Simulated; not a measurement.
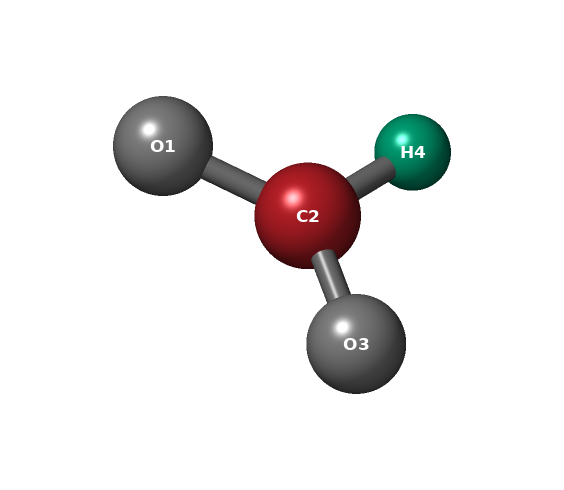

The species has charge −1 and is a spin singlet. The computed structure is the end point of a PBE-D4/def2-SVPD optimisation. No frequency run is at hand to confirm it as a minimum.

What are the angles O1–C2–O3, O1–C2–H4?

| angle | degrees |
| --- | --- |
| O1–C2–O3 | 130.3 |
| O1–C2–H4 | 114.9 |

Run time: the run behind this (4 atoms in its input) took 2 s on 4 threads of Intel Xeon 6975P-C. The host was shared with other jobs. The program was a development build.
